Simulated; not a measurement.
## Is HfInGe in the AlB2 type a stable metal?

Question: is the lattice of HfInGe in the AlB2 type stable, and if so, what are its coupling constant and resistivity?

Main program and level: unnamed code; DFT PBE, scalar-relativistic, plane waves, PAW; PAW set soft_1.

The structure was built from a prototype and need not be the compound's stable phase.

## (1) The structure

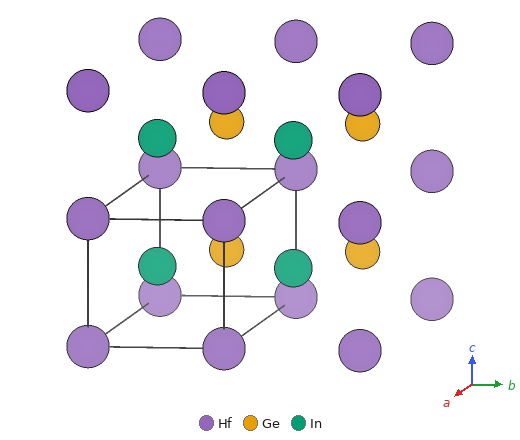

Start, viewed from a free direction; hafnium purple, germanium orange, indium teal. 1×2×2 cells are drawn. Some periodic images of atoms are drawn too.

## (2) Relaxing cell and atoms

Lattice constant and positions set the bands and the force constants, so the cell is relaxed first.

The input, input.yaml:

```yaml
crystal:
  lattice:
    - [4.27706, 0.0, 0.0]
    - [-2.13853, 3.70404, 0.0]
    - [0.0, 0.0, 4.49091]
  atoms:
    - { symbol: Hf, position: [0.0, 0.0, 0.0] }
    - { symbol: Ge, position: [0.33333333, 0.66666667, 0.5] }
    - { symbol: In, position: [0.66666667, 0.33333333, 0.5] }
kpoints:
  mp_grid: { grid: [9, 9, 8] }
hamiltonian:
  xc: pbe
  pseudopotentials: { kind: paw, paw: { folder: soft_1 } }
scf:
  occupations: { method: gaussian, width: 0.1 }
output:
  forces: true
  stress: true
  eigenvalues: true
relax:
  adjacent_minimum: "off"
  f_tol: 0.005
  max_steps: 80
  cell: { stress_tol: 0.05 }
```

Command:

```bash
> dft run input.yaml --threads 4 --pin off --max-ram 12288MiB --backend cpu --events-out ev --progress --plain --runs-dir out
```

Numbers of over 12 decimals in the logs are rounded to 6 here.

The program printed:

```text
Engine: dft, aarch64-unknown-linux-gnu
Pseudopotentials: kind: paw
Pseudopotential: Hf, paw, valence charge 26, recommended cutoff 420 eV (normal), soft_1/Hf.paw
Pseudopotential: Ge, paw, valence charge 14, recommended cutoff 420 eV (normal), soft_1/Ge.paw
Pseudopotential: In, paw, valence charge 13, recommended cutoff 420 eV (normal), soft_1/In.paw
Functional definition: PBE
  parameter kappa = 0.804
  parameter beta = 0.066725
  exchange = pbe_x(kappa = kappa, mu = beta*pi^2/3)
  correlation = pbe_c(beta = beta)
Crystal: 3 atoms, lattice volume = 71.147 Å³
Basis set: ecut = 420 eV, 1413 PW (Γ), exchange–correlation on 60×60×64 points (8 copies of the dense FFT grid, shifted against one another)
Bands: 32, of which v1, the nominal top of the filled ones, is band 27 counted from 1 (26 counted from 0)
Symmetry: 12 space group operations
Space group: P-6m2 (ITA 187), of the structure as read, at distance tolerance 4.1e-5 Å
k-points: 60 of 648 (time reversal used)
Non-local potential: Hf, projectors of the file, l = 0: 3, l = 1: 2, l = 2: 2, l = 3: 3
Non-local potential: Ge, projectors of the file, l = 0: 2, l = 1: 2, l = 2: 3, l = 3: 1
Non-local potential: In, projectors of the file, l = 0: 2, l = 1: 2, l = 2: 2, l = 3: 1
PAW form: soft (Blöchl's): semilocal exchange-correlation on the pseudo side does not see the compensation charge
PAW one-centre angular grid: Hf, 590 points (default); XC on 64 Gauss nodes
PAW one-centre angular grid: Ge, 590 points (default); XC on 64 Gauss nodes
PAW one-centre angular grid: In, 590 points (default); XC on 64 Gauss nodes
Initial density: superposition of atomic densities (chi_scale 0.1, normalization cell, long waves kept (reshape's long-wave potential 0.00 eV rms))
Initial wavefunctions: pseudopotential atomic-orbital guess
Functional: x = pbe(κ = 0.804, μ = 0.219515), c = pbe(β = 0.066725)
SCF iter   1: F=—  HF=-25613.909628 eV  |F-HF|=—  |Δ(HF+E_count)|=         —  Δρ=4.47e-2  dr2=2.58e0  ethr=3.10e-3  ⟨swp⟩=5.7  Hψ=6769  notcnv=0
preconditioner: auto → Kerker (q_TF=auto, 2.598 Å⁻¹)  [metal: Δε(μ)=0.017 eV  Ē_g=15.236 eV  σ=0.100 eV  W_gap=0.10  n_scr=20 (ndim 8)  ℏωp=29.5 eV  f_vac=0.000  D(μ)=3.66/eV (n_scr^D=28)]
SCF iter   2: F=—  HF=-25613.346983 eV  |F-HF|=—  |Δ(HF+E_count)|=   5.63e-1  Δρ=2.07e-2  dr2=3.79e-1  ethr=3.10e-3  ⟨swp⟩=2.2  Hψ=3968  notcnv=0  defer=29
SCF iter   3: F=—  HF=-25613.264505 eV  |F-HF|=—  |Δ(HF+E_count)|=   8.25e-2  Δρ=1.06e-2  dr2=8.34e-2  ethr=7.16e-4  ⟨swp⟩=2.7  Hψ=3460  notcnv=0  defer=29
SCF iter   4: F=—  HF=-25613.249409 eV  |F-HF|=—  |Δ(HF+E_count)|=   1.51e-2  Δρ=5.26e-3  dr2=2.24e-2  ethr=1.57e-4  ⟨swp⟩=2.0  Hψ=3782  notcnv=0  defer=29
SCF iter   5: F=—  HF=-25613.249045 eV  |F-HF|=—  |Δ(HF+E_count)|=   3.64e-4  Δρ=1.74e-3  dr2=2.00e-3  ethr=4.23e-5  ⟨swp⟩=2.0  Hψ=3363  notcnv=0  defer=29
SCF iter   6: F=—  HF=-25613.247342 eV  |F-HF|=—  |Δ(HF+E_count)|=   1.70e-3  Δρ=5.97e-4  dr2=3.90e-4  ethr=3.78e-6  ⟨swp⟩=2.0  Hψ=3224  notcnv=0  defer=29
SCF iter   7: F=—  HF=-25613.247391 eV  |F-HF|=—  |Δ(HF+E_count)|=   4.84e-5  Δρ=3.17e-4  dr2=1.20e-4  ethr=7.36e-7  ⟨swp⟩=2.0  Hψ=3495  notcnv=0  defer=29
SCF iter   8: F=—  HF=-25613.247394 eV  |F-HF|=—  |Δ(HF+E_count)|=   2.95e-6  Δρ=8.63e-5  dr2=9.47e-6  ethr=2.27e-7  ⟨swp⟩=2.0  Hψ=3494  notcnv=0  defer=29
SCF iter   9: F=—  HF=-25613.247402 eV  |F-HF|=—  |Δ(HF+E_count)|=   8.89e-6  Δρ=2.78e-5  dr2=8.40e-7  ethr=1.79e-8  ⟨swp⟩=2.0  Hψ=2252  notcnv=0  defer=29
SCF iter  10: F=-25613.247402 eV  HF=-25613.247402 eV  |F-HF|=4.42e-8  |Δ(HF+E_count)|=   2.32e-7  Δρ=7.61e-6  dr2=4.74e-8  ethr=1.89e-10  ⟨swp⟩=5.6  Hψ=8991  notcnv=0
SCF 1 converged in 10 iterations: F = -25613.247402 eV  dr2 = 4.74e-8
  greatest PAW one-centre occupation: 0.998 electrons in one spin orbital (limit 2), on the Hf atom at site 0 (counted from 0), in its partial waves of l = 3
relax step   1: F+E_penalty+E_count = -25613.24740216 eV  Δ(F+E_penalty+E_count) = +0.000e0 eV  max|allowed force component| = 4.009e-17 eV/Å  Δτ_max = 0.0000 Å  P = -0.582 GPa  Ω = 71.147 Å³  (10 SCF iters, dr2 threshold 1.00e-7 eV, accepted)
Crystal: 3 atoms, lattice volume = 69.905 Å³
Basis set: ecut = 420 eV, 1353 PW (Γ), exchange–correlation on 60×60×64 points (8 copies of the dense FFT grid, shifted against one another)
Initial density: handed on by an earlier stage of this run
Initial wavefunctions: those handed on with the density
iter 1 solved again at ethr=3.20e-5 eV; its pass at ethr=3.10e-3 eV (dr2=1.69e-2 eV) is discarded
SCF iter   1: F=—  HF=-25613.621372 eV  |F-HF|=—  |Δ(HF+E_count)|=         —  Δρ=3.72e-3  dr2=1.80e-2  ethr=3.20e-5  ⟨swp⟩=2.0  Hψ=11532  notcnv=0
preconditioner: auto → Kerker (q_TF=auto, 2.605 Å⁻¹)  [metal: Δε(μ)=0.006 eV  Ē_g=15.957 eV  σ=0.100 eV  W_gap=0.04  n_scr=20 (ndim 8)  ℏωp=29.8 eV  f_vac=0.000  D(μ)=3.19/eV (n_scr^D=20)]
SCF iter   2: F=—  HF=-25613.618420 eV  |F-HF|=—  |Δ(HF+E_count)|=   2.95e-3  Δρ=2.36e-3  dr2=8.24e-3  ethr=3.20e-5  ⟨swp⟩=1.2  Hψ=1931  notcnv=0
SCF iter   3: F=—  HF=-25613.616455 eV  |F-HF|=—  |Δ(HF+E_count)|=   1.96e-3  Δρ=5.36e-4  dr2=3.43e-4  ethr=1.55e-5  ⟨swp⟩=2.0  Hψ=2817  notcnv=0
SCF iter   4: F=—  HF=-25613.616371 eV  |F-HF|=—  |Δ(HF+E_count)|=   8.35e-5  Δρ=3.99e-4  dr2=1.92e-4  ethr=6.47e-7  ⟨swp⟩=3.0  Hψ=4051  notcnv=0
SCF iter   5: F=—  HF=-25613.616281 eV  |F-HF|=—  |Δ(HF+E_count)|=   9.00e-5  Δρ=1.65e-4  dr2=3.01e-5  ethr=3.63e-7  ⟨swp⟩=2.2  Hψ=3692  notcnv=0
SCF iter   6: F=—  HF=-25613.616275 eV  |F-HF|=—  |Δ(HF+E_count)|=   5.68e-6  Δρ=7.82e-5  dr2=3.04e-6  ethr=5.69e-8  ⟨swp⟩=2.0  Hψ=3301  notcnv=0
SCF iter   7: F=-25613.616275 eV  HF=-25613.616276 eV  |F-HF|=9.69e-8  |Δ(HF+E_count)|=   4.93e-8  Δρ=1.50e-5  dr2=1.97e-7  ethr=5.66e-10  ⟨swp⟩=6.9  Hψ=13000  notcnv=0
SCF 2 converged in 7 iterations: F = -25613.616275 eV  dr2 = 1.97e-7
relax step   2: F+E_penalty+E_count = -25613.61627545 eV  Δ(F+E_penalty+E_count) = -3.689e-1 eV  max|allowed force component| = 2.313e-17 eV/Å  Δτ_max = 0.0000 Å  P = -1.504 GPa  Ω = 69.905 Å³  energy of the carried Pulay correction = +2.127e-4 eV  (7 SCF iters, dr2 threshold 3.00e-7 eV, accepted)
Crystal: 3 atoms, lattice volume = 67.803 Å³
Basis set: ecut = 420 eV, 1315 PW (Γ), exchange–correlation on 60×60×64 points (8 copies of the dense FFT grid, shifted against one another)
iter 1 solved again at ethr=3.02e-5 eV; its pass at ethr=3.10e-3 eV (dr2=1.60e-2 eV) is discarded
SCF iter   1: F=—  HF=-25613.935028 eV  |F-HF|=—  |Δ(HF+E_count)|=         —  Δρ=3.50e-3  dr2=1.67e-2  ethr=3.02e-5  ⟨swp⟩=2.1  Hψ=12614  notcnv=0
[...]
[... from here on, the SCF cycles and remarks between the steps are left out ...]
relax step   4: F+E_penalty+E_count = -25614.19148991 eV  Δ(F+E_penalty+E_count) = -2.613e-1 eV  max|allowed force component| = 3.084e-17 eV/Å  Δτ_max = 0.0000 Å  P = -0.440 GPa  Ω = 66.064 Å³  energy of the carried Pulay correction = +9.301e-4 eV  (8 SCF iters, dr2 threshold 3.00e-7 eV, accepted)
relax step   5: F+E_penalty+E_count = -25614.34576240 eV  Δ(F+E_penalty+E_count) = -1.543e-1 eV  max|allowed force component| = 1.172e-16 eV/Å  Δτ_max = 0.0000 Å  P = +0.397 GPa  Ω = 64.279 Å³  energy of the carried Pulay correction = +1.276e-3 eV  (8 SCF iters, dr2 threshold 3.00e-7 eV, accepted)
relax step   6: F+E_penalty+E_count = -25614.44584382 eV  Δ(F+E_penalty+E_count) = -1.001e-1 eV  max|allowed force component| = 1.665e-16 eV/Å  Δτ_max = 0.0000 Å  P = +1.076 GPa  Ω = 63.438 Å³  energy of the carried Pulay correction = +1.435e-3 eV  (8 SCF iters, dr2 threshold 3.00e-7 eV, accepted)
relax step   7: F+E_penalty+E_count = -25614.66997200 eV  Δ(F+E_penalty+E_count) = -2.241e-1 eV  max|allowed force component| = 2.405e-16 eV/Å  Δτ_max = 0.0000 Å  P = +0.923 GPa  Ω = 62.371 Å³  energy of the carried Pulay correction = +1.637e-3 eV  (9 SCF iters, dr2 threshold 3.00e-7 eV, accepted)
relax step   8: F+E_penalty+E_count = -25614.86345794 eV  Δ(F+E_penalty+E_count) = -1.935e-1 eV  max|allowed force component| = 2.899e-16 eV/Å  Δτ_max = 0.0000 Å  P = +1.887 GPa  Ω = 60.731 Å³  energy of the carried Pulay correction = +1.971e-3 eV  (9 SCF iters, dr2 threshold 3.00e-7 eV, accepted)
relax step   9: F+E_penalty+E_count = -25614.86900610 eV  Δ(F+E_penalty+E_count) = -5.548e-3 eV  max|allowed force component| = 6.168e-17 eV/Å  Δτ_max = 0.0000 Å  P = +0.661 GPa  Ω = 61.429 Å³  energy of the carried Pulay correction = +1.799e-3 eV  (7 SCF iters, dr2 threshold 3.00e-7 eV, accepted)
relax step  10: F+E_penalty+E_count = -25614.87908117 eV  Δ(F+E_penalty+E_count) = -1.008e-2 eV  max|allowed force component| = 1.727e-16 eV/Å  Δτ_max = 0.0000 Å  P = -1.858 GPa  Ω = 63.349 Å³  energy of the carried Pulay correction = +1.392e-3 eV  (8 SCF iters, dr2 threshold 3.00e-7 eV, accepted)
relax step  11: F+E_penalty+E_count = -25614.88861431 eV  Δ(F+E_penalty+E_count) = -9.533e-3 eV  max|allowed force component| = 4.318e-17 eV/Å  Δτ_max = 0.0000 Å  P = +0.042 GPa  Ω = 61.852 Å³  energy of the carried Pulay correction = +1.715e-3 eV  (7 SCF iters, dr2 threshold 3.00e-7 eV, accepted)
relax step  12: F+E_penalty+E_count = -25614.88867006 eV  Δ(F+E_penalty+E_count) = -5.576e-5 eV  max|allowed force component| = 2.899e-16 eV/Å  Δτ_max = 0.0000 Å  P = +0.000 GPa  Ω = 61.876 Å³  energy of the carried Pulay correction = +1.709e-3 eV  (4 SCF iters, dr2 threshold 4.04e-8 eV, accepted)
relax step  13: F+E_penalty+E_count = -25614.89798656 eV  Δ(F+E_penalty+E_count) = -9.317e-3 eV  max|allowed force component| = 2.776e-16 eV/Å  Δτ_max = 0.0000 Å  P = +0.269 GPa  Ω = 61.876 Å³  stress off target by 4.20e-1 GPa  SCF on the basis re-selected at this cell (its energy is not comparable with the rows above)  (9 SCF iters)
relax step  14: F+E_penalty+E_count = -25614.89830346 eV  Δ(F+E_penalty+E_count) = -3.169e-4 eV  max|allowed force component| = 1.357e-16 eV/Å  Δτ_max = 0.0000 Å  P = +0.026 GPa  Ω = 62.060 Å³  energy of the carried Pulay correction = -4.035e-5 eV  (5 SCF iters, dr2 threshold 3.00e-7 eV, accepted)
iter 1 solved again at ethr=8.50e-9 eV; its pass at ethr=3.10e-3 eV (dr2=4.50e-6 eV) is discarded
SCF iter   1: F=—  HF=-25614.898306 eV  |F-HF|=—  |Δ(HF+E_count)|=         —  Δρ=6.51e-5  dr2=1.04e-7  ethr=8.50e-9  ⟨swp⟩=4.2  Hψ=13612  notcnv=0
preconditioner: auto → Kerker (q_TF=auto, 2.657 Å⁻¹)  [metal: Δε(μ)=0.009 eV  Ē_g=18.230 eV  σ=0.100 eV  W_gap=0.05  n_scr=26 (ndim 8)  ℏωp=33.7 eV  f_vac=0.000  D(μ)=3.92/eV (n_scr^D=44)]
SCF iter   2: F=—  HF=-25614.898342 eV  |F-HF|=—  |Δ(HF+E_count)|=   3.56e-5  Δρ=3.33e-5  dr2=3.83e-8  ethr=1.95e-10  ⟨swp⟩=2.0  Hψ=3351  notcnv=0
SCF iter   3: F=—  HF=-25614.898344 eV  |F-HF|=—  |Δ(HF+E_count)|=   1.84e-6  Δρ=1.59e-5  dr2=1.08e-8  ethr=7.23e-11  ⟨swp⟩=2.0  Hψ=3047  notcnv=0
SCF iter   4: F=—  HF=-25614.898344 eV  |F-HF|=—  |Δ(HF+E_count)|=   5.38e-7  Δρ=1.20e-6  dr2=1.23e-9  ethr=2.04e-11  ⟨swp⟩=2.2  Hψ=2795  notcnv=0
SCF iter   5: F=—  HF=-25614.898344 eV  |F-HF|=—  |Δ(HF+E_count)|=   1.26e-9  Δρ=1.04e-6  dr2=4.34e-10  ethr=2.33e-12  ⟨swp⟩=2.0  Hψ=3522  notcnv=0
SCF iter   6: F=-25614.898344 eV  HF=-25614.898344 eV  |F-HF|=3.64e-12  |Δ(HF+E_count)|=   1.24e-9  Δρ=1.86e-7  dr2=2.38e-11  ethr=1.00e-12  ⟨swp⟩=4.6  Hψ=10761  notcnv=0
SCF 15 converged in 6 iterations: F = -25614.898344 eV  dr2 = 2.38e-11
relax step  15: F+E_penalty+E_count = -25614.89834440 eV  Δ(F+E_penalty+E_count) = -4.093e-5 eV  max|allowed force component| = 1.542e-16 eV/Å  Δτ_max = 0.0000 Å  P = +0.026 GPa  Ω = 62.060 Å³  stress off target by 4.18e-2 GPa  SCF on the basis re-selected at this cell (its energy is not comparable with the rows above)  (6 SCF iters)
basis re-selected at this cell: Δ(F+E_penalty+E_count) = -4.093e-5 eV, ΔP = +0.000 GPa vs the last step (what re-selecting the basis moved, of the pressure what is left beyond the Pulay correction that the steps carried, after the strain that the cell walked since its last selection, with what the two solves' SCF thresholds leave and, on support functions, any second-order correction that the steps lacked; it is no m [...]
SCF converged after 6 iterations
Free energy (F): -25614.898344 eV
Harris-Foulkes:  -25614.898344 eV  (|F-HF|=3.64e-12)
Internal energy: -25614.878731 eV  (E = F + TS)
E sigma→0 (E₀):  -25614.888538 eV
Entropy (-TS):   -0.019614 eV (-6.538 meV/atom)
Fermi energy:    14.694150 eV
--- Per-component energies (eV) ---
  E_band       = -144.947691
  E_kinetic    = 719.894367
  E_local      = -9707.096487  (includes V_loc(G=0)·N_el)
  E_nonlocal   = 600.235477
  E_hartree    = 4636.141272
  E_xc         = -481.641939
  E_vxc        = -410.101198  (∫ρ·V_xc dr)
  E_paw        = -13915.870140  (= ΣΔE_a)
  E_vpaw       = -620.162695  (= ΣTr[D̂ρ^β])
  E_aug_tail   = 0.000245  (compensation charges beyond the density's cutoff)
  E_ewald      = -7466.541526
  E_smearing   = -0.019614  (= −TS)
  E_closure    = 0.000000  (closes the sum)
  Σ components = -25614.898344   (vs F -25614.898344, Δ=0.00e0)
--- Forces (eV/Å), atoms counted from 1 ---
  atom   1  Hf    -0.00000000    -0.00000000     0.00000000
  atom   2  Ge     0.00000000    -0.00000000     0.00000000
  atom   3  In    -0.00000000     0.00000000    -0.00000000
  max |Σ_I F_I| component: 9.25e-17 eV/Å
--- Stress (GPa, compression-positive) ---
        0.041811      -0.000000      -0.000000
        0.000000       0.041811       0.000000
       -0.000000       0.000000      -0.005227
  P = ⅓ Tr σ = 0.0261 GPa (0.261 kbar)
--- Band table (eV; the first three rows and the last of 60) ---
  k-point 0: bands = [... 23 lower, 10.9347, 10.9347, 12.7952, 14.9785, 14.9785, 18.5105, 18.5105, 18.9138, ... 1 higher]
  k-point 1: bands = [... 23 lower, 11.2167, 11.2167, 13.3465, 14.6867, 14.6867, 17.1212, 18.6131, 18.6131, ... 1 higher]
  k-point 2: bands = [... 23 lower, 12.0288, 12.0288, 13.3701, 14.0022, 14.0022, 15.9738, 18.4012, 18.4012, ... 1 higher]
  k-point 59: bands = [... 23 lower, 11.0594, 12.0482, 12.4738, 14.6462, 14.9117, 16.4716, 17.0317, 17.1079, ... 1 higher]
--- Relaxed structure (13 steps of the walk, 13 accepted, 2 SCFs on fresh bases) ---
  F+E_penalty+E_count = -25614.89834440 eV   max|allowed force component| = 1.542e-16 eV/Å   (the final SCF, on the basis selected at the relaxed cell)
  cell:  # Å, volume = 62.0596 Å³
    - [4.918895, 0, 0.0]
    - [-2.459447, 4.259888, 0.0]
    - [0.0, 0.0, 2.961716]
  atoms:
    - { symbol: Hf, position: [0, 0, 0.0] }
    - { symbol: Ge, position: [0.333333, 0.666667, 0.500000] }
    - { symbol: In, position: [0.666667, 0.333333, 0.500000] }
```

The job ended after 87 s (4 threads of Arm Neoverse V1, shared host; peak memory 0.55 GiB).

The steps of the relaxation:

```csv
step,energy less that of the first step (eV),largest force component (eV/Å),pressure (GPa),volume (Å³)
1,0.0000,0.0000,-0.58,71.15
2,-0.3689,0.0000,-1.50,69.90
3,-0.6828,0.0000,-0.97,67.80
4,-0.9441,0.0000,-0.44,66.06
5,-1.0984,0.0000,0.40,64.28
6,-1.1984,0.0000,1.08,63.44
7,-1.4226,0.0000,0.92,62.37
8,-1.6161,0.0000,1.89,60.73
9,-1.6216,0.0000,0.66,61.43
10,-1.6317,0.0000,-1.86,63.35
11,-1.6412,0.0000,0.04,61.85
12,-1.6413,0.0000,0.00,61.88
13*,-1.6506,0.0000,0.27,61.88
14,-1.6509,0.0000,0.03,62.06
15*,-1.6509,0.0000,0.03,62.06
```

Relaxation steps marked * repeat the geometry before them on a plane-wave basis chosen anew for their cell, so energy and pressure can jump there.

Forces are held to the 12 operations that the run works with; a distortion that breaks them can't arise in this run.

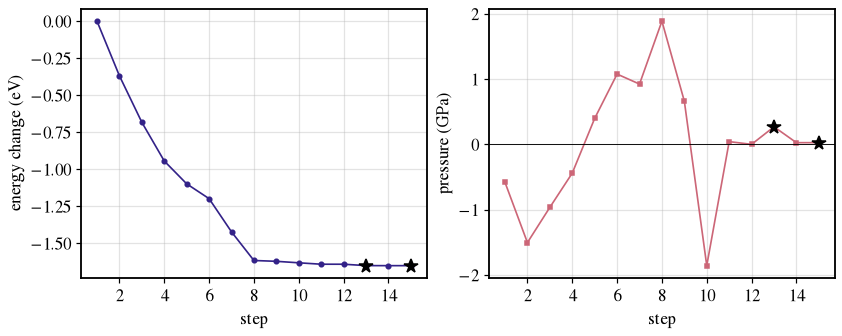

Energy and pressure along the relaxation. Stars mark steps on a basis chosen anew.

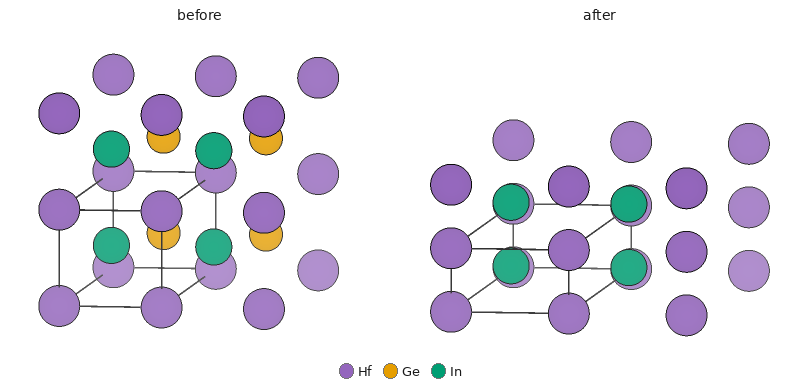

Before and after, at one scale.

```csv
cell as run,before,after,change
a (Å),4.277,4.919,+15.0 %
b (Å),4.277,4.919,+15.0 %
c (Å),4.491,2.962,-34.1 %
volume (Å³/atom),23.72,20.69,-12.8 %
```

The relaxed structure:

```xyz
3
Lattice="4.9189 0.0000 0.0000 -2.4594 4.2599 0.0000 0.0000 0.0000 2.9617" Properties=species:S:1:pos:R:3 pbc="T T T"
Hf    0.0000    0.0000    0.0000
Ge    0.0000    2.8399    1.4809
In    2.4594    1.4200    1.4809
```

Numbers from this step:

* pressure: 0.02613 GPa
* volume per atom: 20.69 Å³/atom
* metallic on mesh: yes
* gap on the k-mesh: 0 eV

The largest force is now zero by symmetry and the largest stress component 0.042 GPa.

## (3) Relaxation

The cell moved far, so the relaxation is started again from the new cell to confirm it.

input.yaml, the sections that differ from step 2:

```yaml
crystal:
  lattice:
    - [4.9188949218, 0.0, 0.0]
    - [-2.4594474609, 4.2598879608, 0.0]
    - [0.0, 0.0, 2.9617159793]
  atoms:
    - { symbol: Hf, position: [0.0, 0.0, 0.0] }
    - { symbol: Ge, position: [0.3333333333, 0.6666666667, 0.5] }
    - { symbol: In, position: [0.6666666667, 0.3333333333, 0.5] }
kpoints:
  mp_grid: { grid: [9, 9, 10] }
# hamiltonian, scf, output, relax: as in step 2
```

The program printed:

```text
[the first part of the log is left out]
  E_vxc        = -410.113827  (∫ρ·V_xc dr)
  E_paw        = -13915.965950  (= ΣΔE_a)
  E_vpaw       = -620.383873  (= ΣTr[D̂ρ^β])
  E_aug_tail   = 0.000243  (compensation charges beyond the density's cutoff)
  E_ewald      = -7452.147526
  E_smearing   = -0.018646  (= −TS)
  E_closure    = 0.000000  (closes the sum)
  Σ components = -25614.887240   (vs F -25614.887240, Δ=0.00e0)
[...]
--- Stress (GPa, compression-positive) ---
        0.004193      -0.000000       0.000000
       -0.000000       0.004193       0.000000
        0.000000       0.000000       0.022118
  P = ⅓ Tr σ = 0.0102 GPa (0.102 kbar)
--- Band table (eV; the first three rows and the last of 72) ---
[...]
--- Relaxed structure (4 steps of the walk, 4 accepted, 1 SCFs on fresh bases) ---
[...]
cell:  # Å, volume = 62.1798 Å³
    - [4.967261, 0.0, 6.961158032894108e-19]
    - [-2.483631, 4.301775, -3.480579016447058e-19]
    - [4.1913830867058223e-19, 0, 2.909942]
  atoms:
    - { symbol: Hf, position: [0, 0, 0] }
    - { symbol: Ge, position: [0.333333, 0.666667, 0.5] }
    - { symbol: In, position: [0.666667, 0.333333, 0.5] }
```

The job ended after 26 s (4 threads; peak memory 0.53 GiB).

Relaxation path:

```csv
step,energy less that of the first step (eV),largest force component (eV/Å),pressure (GPa),volume (Å³)
1,0.0000,0.0000,0.09,62.06
2,-0.0086,0.0000,0.11,62.09
3,-0.0087,0.0000,-0.11,62.27
4,-0.0087,0.0000,0.01,62.18
5,-0.0087,0.0000,0.01,62.18
```

The log counts 1 steps on a newly chosen plane-wave basis, not all of them marked here; energy and pressure can jump at such steps.

```csv
"conventional cell, symmetrised",before,after,change
a (Å),4.919,4.967,+1.0 %
b (Å),4.919,4.967,+1.0 %
c (Å),2.962,2.910,-1.7 %
volume (Å³/atom),20.69,20.73,+0.2 %
```

The relaxed structure:

```cif
data_structure
_symmetry_space_group_name_H-M 'P 1'
_symmetry_Int_Tables_number 1
_cell_length_a 4.9673
_cell_length_b 4.9673
_cell_length_c 2.9099
_cell_angle_alpha 90.000
_cell_angle_beta 90.000
_cell_angle_gamma 120.000
_cell_volume 62.18
loop_
_atom_site_label
_atom_site_type_symbol
_atom_site_fract_x
_atom_site_fract_y
_atom_site_fract_z
_atom_site_occupancy
Hf1 Hf 0.00000 0.00000 0.00000 1
Ge2 Ge 0.33333 0.66667 0.50000 1
In3 In 0.66667 0.33333 0.50000 1
```

This step gave:

| Quantity | Value |
| --- | --- |
| pressure | 0.01017 GPa |
| volume per atom | 20.73 Å³/atom |

The largest force is now zero by symmetry and the largest stress component 0.022 GPa.

(Continued in part 2 of 3.)

[Logs are printed without paths, hosts, clocks, repeated set-up lines and the standing remarks that a program may print on its own settings, such as how far it seeks lower states.]

[Hosts, paths, dates, database ids (printed as entryN), source tags and the programs' standing remarks are cut or masked in the printed files.]
